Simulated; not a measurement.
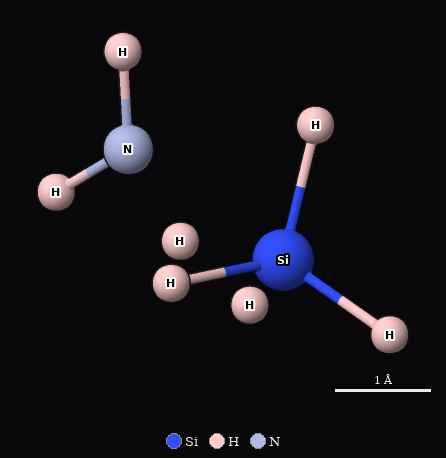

**Figure 1.** The starting structure (ball-and-stick view, seen at a tilt). Bond lengths as drawn: H–N 1.06 Å and H–Si 1.46 Å.

## Run report: SiNH$_{7}$, geometry relaxation (part 1 of 2)

The run: geometry relaxation of SiNH$_{7}$. Method and program: RKS B3LYP-D4/def2-mTZVP.

The input holds or restrains some coordinates. It belongs to a series of runs on one base structure; here: pulled along the bonds that form and break, towards end B.

## The input
```yaml
crystal:
  periodic: [false, false, false]
  atoms:
    - { symbol: Si, position_ang: [0.0, 0.0, 0.0] }
    - { symbol: H, position_ang: [0.0, 0.0, 1.81] }
    - { symbol: H, position_ang: [1.3768, 0.0, -0.4862] }
    - { symbol: H, position_ang: [-0.6877, 1.1914, -0.4862] }
    - { symbol: H, position_ang: [-0.6877, -1.1914, -0.4862] }
    - { symbol: "N", position_ang: [-2.0118, 0.0, 0.6685] }
    - { symbol: H, position_ang: [-2.7319, -0.6071, 0.1822] }
    - { symbol: H, position_ang: [-2.2977, 0.6071, 1.489] }
    - { symbol: H, position_ang: [-0.9927, 0.0, 1.7642] }
basis:
  gaussian: { orbitals: def2-mTZVP }
hamiltonian:
  xc: b3lyp
  dispersion: d4
relax:
  f_tol: 0.15
  max_steps: 25
  restrain:
    - { distance: [0, 5], at: 1.82, k: 30.0 }
    - { distance: [8, 1], at: 0.66, k: 30.0 }
    - { distance: [0, 1], at: 2.66, k: 30.0 }
    - { distance: [8, 5], at: 2.26, k: 30.0 }
```

Hardware: 1 thread of Intel Xeon @ 2.50GHz (Skylake/Cascade Lake), 32 GiB of memory available, shared host.

Run as:
```bash
dft run input.yaml --threads 1 --pin off --max-ram 2048MiB --backend cpu --events-out ev --progress --plain --runs-dir out
```

## What the program printed
```
The last accepted step is kept in [file] (removed where the run ends without a failure and the disk answers)
Engine: dft, x86_64-unknown-linux-gnu
Functional definition: B3LYP
  parameter a0 = 0.2
  parameter ax = 0.72
  parameter ac = 0.81
  exchange = (1 - a0 - ax)*slater_x + ax*b88_x + a0*exact_x
  correlation = (1 - ac)*vwn_rpa_c + ac*lyp_c
634 factors; integrals over basis functions are off by at most 7.7e-4 eV
mean field evaluation 1: about -9468.7437 eV, gradient 6.7e1 eV
mean field evaluation 2: about -9416.2286 eV, gradient 1.3e2 eV
mean field evaluation 4: about -9477.6096 eV, gradient 6.7e0 eV
mean field evaluation 8: about -9477.7531 eV, gradient 1.9e-1 eV
mean field evaluation 16: about -9477.7532 eV, gradient 5.8e-5 eV
mean field -9477.75323697 eV, -348.3010072066 hartree, gradient 5.8e-5 eV, S^2 0.000000; 0 other end points of the search recorded, 0 dependent functions left out
the calculation of the forces begins
reference -9477.75347476 eV, -348.3010159455 hartree; 14, 14 occupied and 48, 48 virtual orbitals, 634 factors
relax step   1: F+E_penalty+E_count = -9477.96502421 eV  Δ(F+E_penalty+E_count) = +0.000e0 eV  max|allowed force component| = 2.868e0 eV/Å  E_restraint = 22.60499877 eV  max|allowed force component, restraints' pulls added| = 2.539e1 eV/Å  Δτ_max = 0.0000 Å  (25 SCF iters, accepted)
  distance Si 0 - N 5 = 2.1200 Å
  distance H 8 - H 1 = 0.9938 Å
  distance Si 0 - H 1 = 1.8100 Å
  distance H 8 - N 5 = 1.4964 Å
these checks for a lower state are left out or cut short: starts, cluster_reference, orbital_swaps, neighbouring_geometries, increment
634 factors; integrals over basis functions are off by at most 1.0e-3 eV
mean field -9478.01027223 eV, -348.3104530782 hartree, gradient 1.8e-5 eV, S^2 0.000000; 0 other end points of the search recorded, 0 dependent functions left out
[... from here on the field's lines of each further geometry are left out, up to the last ...]
relax step   2: F+E_penalty+E_count = -9478.20294189 eV  Δ(F+E_penalty+E_count) = -2.379e-1 eV  max|allowed force component| = 3.169e0 eV/Å  E_restraint = 8.89012448 eV  max|allowed force component, restraints' pulls added| = 1.549e1 eV/Å  Δτ_max = 0.1946 Å  (37 SCF iters, accepted)
relax step   3: F+E_penalty+E_count = -9478.92610083 eV  Δ(F+E_penalty+E_count) = -7.232e-1 eV  max|allowed force component| = 2.828e0 eV/Å  E_restraint = 1.83307819 eV  max|allowed force component, restraints' pulls added| = 7.893e0 eV/Å  Δτ_max = 0.1947 Å  (31 SCF iters, accepted)
relax step   4: F+E_penalty+E_count = -9480.49530134 eV  Δ(F+E_penalty+E_count) = -1.569e0 eV  max|allowed force component| = 3.035e0 eV/Å  E_restraint = 0.01449803 eV  max|allowed force component, restraints' pulls added| = 2.586e0 eV/Å  Δτ_max = 0.1945 Å  (25 SCF iters, accepted)
relax step   5: F+E_penalty+E_count = -9481.39352824 eV  Δ(F+E_penalty+E_count) = -8.982e-1 eV  max|allowed force component| = 2.151e0 eV/Å  E_restraint = 0.03477915 eV  max|allowed force component, restraints' pulls added| = 1.047e0 eV/Å  Δτ_max = 0.1951 Å  (25 SCF iters, accepted)
relax step   6: F+E_penalty+E_count = -9481.90730270 eV  Δ(F+E_penalty+E_count) = -5.138e-1 eV  max|allowed force component| = 1.648e0 eV/Å  E_restraint = 0.05456806 eV  max|allowed force component, restraints' pulls added| = 8.412e-1 eV/Å  Δτ_max = 0.2000 Å  (24 SCF iters, accepted)
relax step   7: F+E_penalty+E_count = -9482.29708274 eV  Δ(F+E_penalty+E_count) = -3.898e-1 eV  max|allowed force component| = 1.095e0 eV/Å  E_restraint = 0.08103243 eV  max|allowed force component, restraints' pulls added| = 7.987e-1 eV/Å  Δτ_max = 0.1923 Å  (22 SCF iters, accepted)
relax step   8: F+E_penalty+E_count = -9482.49499960 eV  Δ(F+E_penalty+E_count) = -1.979e-1 eV  max|allowed force component| = 1.364e0 eV/Å  E_restraint = 0.07345080 eV  max|allowed force component, restraints' pulls added| = 2.614e-1 eV/Å  Δτ_max = 0.1999 Å  (25 SCF iters, accepted)
relax step   9: F+E_penalty+E_count = -9482.50945961 eV  Δ(F+E_penalty+E_count) = -1.446e-2 eV  max|allowed force component| = 1.447e0 eV/Å  E_restraint = 0.07174292 eV  max|allowed force component, restraints' pulls added| = 4.409e-1 eV/Å  Δτ_max = 0.2000 Å  (24 SCF iters, accepted)
relax step  10: F+E_penalty+E_count = -9482.52175146 eV  Δ(F+E_penalty+E_count) = -1.229e-2 eV  max|allowed force component| = 1.390e0 eV/Å  E_restraint = 0.26604132 eV  max|allowed force component, restraints' pulls added| = 4.617e0 eV/Å  Δτ_max = 0.1931 Å  (22 SCF iters, rejected (line search))
relax step  11: F+E_penalty+E_count = -9482.53834733 eV  Δ(F+E_penalty+E_count) = -2.889e-2 eV  max|allowed force component| = 1.450e0 eV/Å  E_restraint = 0.07557648 eV  max|allowed force component, restraints' pulls added| = 2.233e-1 eV/Å  Δτ_max = 0.0964 Å  (21 SCF iters, accepted)
relax step  12: F+E_penalty+E_count = -9482.54554740 eV  Δ(F+E_penalty+E_count) = -7.200e-3 eV  max|allowed force component| = 1.407e0 eV/Å  E_restraint = 0.07289478 eV  max|allowed force component, restraints' pulls added| = 1.547e-1 eV/Å  Δτ_max = 0.1000 Å  (22 SCF iters, accepted)
relax step  13: F+E_penalty+E_count = -9482.55455039 eV  Δ(F+E_penalty+E_count) = -9.003e-3 eV  max|allowed force component| = 1.285e0 eV/Å  E_restraint = 0.07779523 eV  max|allowed force component, restraints' pulls added| = 4.060e-1 eV/Å  Δτ_max = 0.1387 Å  (22 SCF iters, accepted)
relax step  14: F+E_penalty+E_count = -9482.56464420 eV  Δ(F+E_penalty+E_count) = -1.009e-2 eV  max|allowed force component| = 1.194e0 eV/Å  E_restraint = 0.08278461 eV  max|allowed force component, restraints' pulls added| = 5.506e-1 eV/Å  Δτ_max = 0.1352 Å  (22 SCF iters, accepted)
relax step  15: F+E_penalty+E_count = -9482.59606061 eV  Δ(F+E_penalty+E_count) = -3.142e-2 eV  max|allowed force component| = 8.669e-1 eV/Å  E_restraint = 0.11706648 eV  max|allowed force component, restraints' pulls added| = 1.781e0 eV/Å  Δτ_max = 0.1954 Å  (21 SCF iters, rejected (line search))
relax step  16: F+E_penalty+E_count = -9482.57638672 eV  Δ(F+E_penalty+E_count) = -1.174e-2 eV  max|allowed force component| = 1.331e0 eV/Å  E_restraint = 0.07274149 eV  max|allowed force component, restraints' pulls added| = 3.102e-1 eV/Å  Δτ_max = 0.0975 Å  (21 SCF iters, accepted)
relax step  17: F+E_penalty+E_count = -9482.59341870 eV  Δ(F+E_penalty+E_count) = -1.703e-2 eV  max|allowed force component| = 1.264e0 eV/Å  E_restraint = 0.07463084 eV  max|allowed force component, restraints' pulls added| = 4.308e-1 eV/Å  Δτ_max = 0.0956 Å  (21 SCF iters, accepted)
relax step  18: F+E_penalty+E_count = -9482.61344676 eV  Δ(F+E_penalty+E_count) = -2.003e-2 eV  max|allowed force component| = 1.275e0 eV/Å  E_restraint = 0.07408868 eV  max|allowed force component, restraints' pulls added| = 3.903e-1 eV/Å  Δτ_max = 0.1500 Å  (22 SCF iters, accepted)
relax step  19: F+E_penalty+E_count = -9482.64281248 eV  Δ(F+E_penalty+E_count) = -2.937e-2 eV  max|allowed force component| = 1.138e0 eV/Å  E_restraint = 0.13027909 eV  max|allowed force component, restraints' pulls added| = 2.066e0 eV/Å  Δτ_max = 0.1929 Å  (22 SCF iters, rejected (line search))
relax step  20: F+E_penalty+E_count = -9482.62046270 eV  Δ(F+E_penalty+E_count) = -7.016e-3 eV  max|allowed force component| = 1.349e0 eV/Å  E_restraint = 0.06909588 eV  max|allowed force component, restraints' pulls added| = 2.050e-1 eV/Å  Δτ_max = 0.0964 Å  (22 SCF iters, accepted)
relax step  21: F+E_penalty+E_count = -9482.64123235 eV  Δ(F+E_penalty+E_count) = -2.077e-2 eV  max|allowed force component| = 1.252e0 eV/Å  E_restraint = 0.07004819 eV  max|allowed force component, restraints' pulls added| = 2.949e-1 eV/Å  Δτ_max = 0.1000 Å  (24 SCF iters, accepted)
relax step  22: F+E_penalty+E_count = -9482.63819413 eV  Δ(F+E_penalty+E_count) = +3.038e-3 eV  max|allowed force component| = 1.192e0 eV/Å  E_restraint = 0.14149972 eV  max|allowed force component, restraints' pulls added| = 2.260e0 eV/Å  Δτ_max = 0.1495 Å  (24 SCF iters, rejected (line search))
relax step  23: F+E_penalty+E_count = -9482.65839633 eV  Δ(F+E_penalty+E_count) = -1.716e-2 eV  max|allowed force component| = 1.291e0 eV/Å  E_restraint = 0.06136324 eV  max|allowed force component, restraints' pulls added| = 1.982e-1 eV/Å  Δτ_max = 0.0747 Å  (25 SCF iters, accepted)
the calculation of the forces begins
reference -9482.46839852 eV, -348.4742861976 hartree; 14, 14 occupied and 48, 48 virtual orbitals, 634 factors
relax step  24: F+E_penalty+E_count = -9482.65915496 eV  Δ(F+E_penalty+E_count) = -7.586e-4 eV  max|allowed force component| = 1.334e0 eV/Å  E_restraint = 0.05313457 eV  max|allowed force component, restraints' pulls added| = 3.313e-2 eV/Å  Δτ_max = 0.0750 Å  (22 SCF iters, accepted)
  distance Si 0 - N 5 = 1.7873 Å
  distance H 8 - H 1 = 0.7079 Å
  distance Si 0 - H 1 = 2.6709 Å
  distance H 8 - N 5 = 2.2678 Å
634 factors; integrals over basis functions are off by at most 2.0e-3 eV
mean field evaluation 160: about -9482.4663 eV, gradient 1.0e0 eV
```

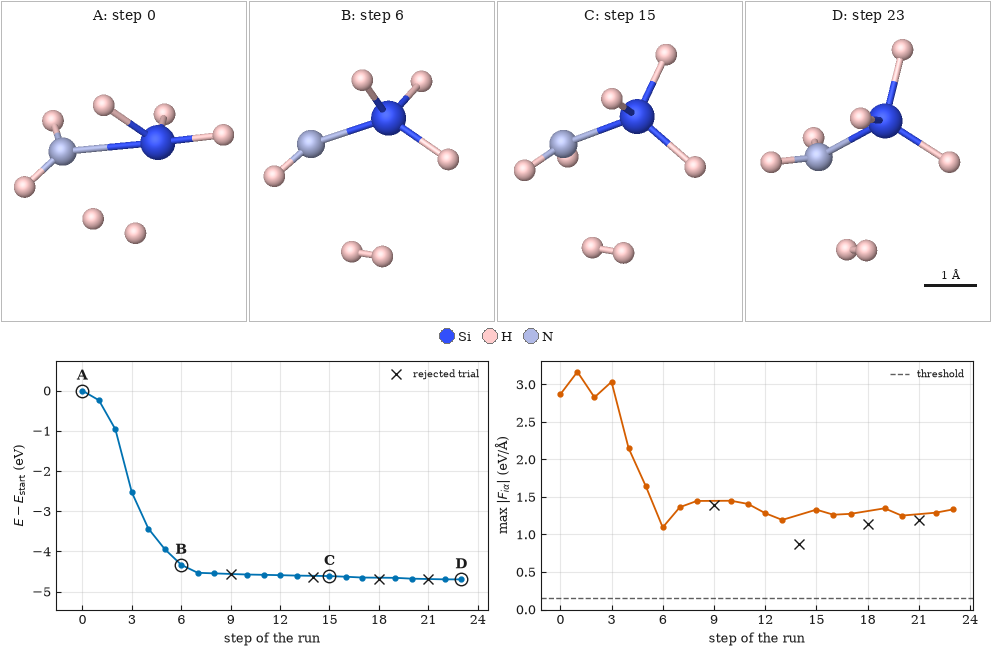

**Figure 2.** Frames of the restrained relaxation (ball-and-stick view, seen at a tilt) above the curves, on which the letters mark them (the first geometry is step 0 here and step 1 in the log).

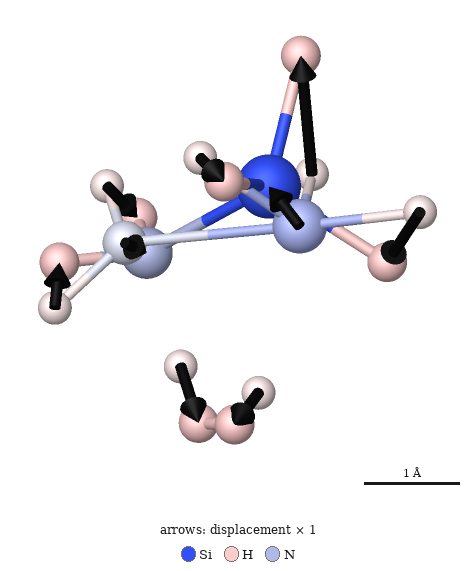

**Figure 3.** Start (faint) and end (solid) with the displacements as black arrows, at true length (ball-and-stick view, seen at a tilt). The two geometries are laid on each other by the best rigid fit. H5 moves most after the best rigid fit: 1.39 Å. Largest moves by element: H 1.39 Å, Si 0.60 Å, N 0.38 Å. Distances before and after: Si1–N6 2.120 → 1.787 Å, H2–H9 0.994 → 0.708 Å, N6–H7 1.060 → 1.012 Å, Si1–H5 1.459 → 1.487 Å. New bonds form: H2–H9 (0.99 → 0.71 Å). Among the angles that change: H3–Si1–N6 178.9° → 111.5°, H5–Si1–N6 70.0° → 110.6°, H4–Si1–N6 70.0° → 109.2°. Over 23 geometry steps the energy falls by 4.694 eV. Largest force component: 2.9 eV/Å at the start, 1.3 eV/Å at the end. The line search rejected the trial steps at points 9, 14, 18, 21 (counted from 0) and went back. (Atoms are counted from 1 in the order of the input.)

Timing: the B3LYP-D4/def2-mTZVP relaxation behind this (9 atoms in its input) took 53 s of wall time on one thread of Intel Xeon Platinum 8175M (Skylake/Cascade Lake). The machine was shared, so the time is rough. The program was a development build.
